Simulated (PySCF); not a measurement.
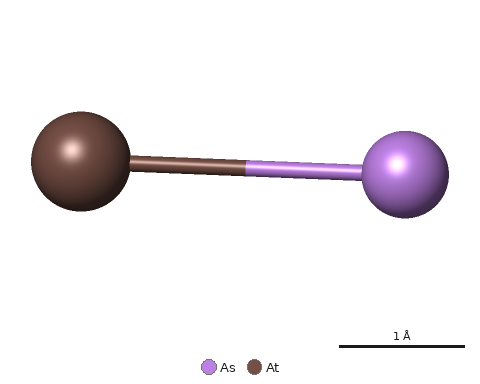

A diatomic species, drawn at its CAM-B3LYP/def2-SVP (UKS) bond length. Charge 0, triplet. Singly occupied orbitals: π↑↑. Program: PySCF 2.14.0; As def2-SVP, At def2-SVP with ECP60; scalar-relativistic core potentials.

Give the equilibrium distance, the harmonic wavenumber and the dissociation energy to ground-configuration atoms with CAM-B3LYP/def2-SVP (UKS); HF/def2-SVP (UHF).

The species is AsAt.

```json
{"level": "CAM-B3LYP/def2-SVP (UKS)", "r_e (Å)": "2.601", "ω_e (cm⁻¹)": "228", "D_e (eV)": "2.01"}
{"level": "HF/def2-SVP (UHF)", "r_e (Å)": "2.648", "ω_e (cm⁻¹)": "209", "D_e (eV)": "0.65"}
```
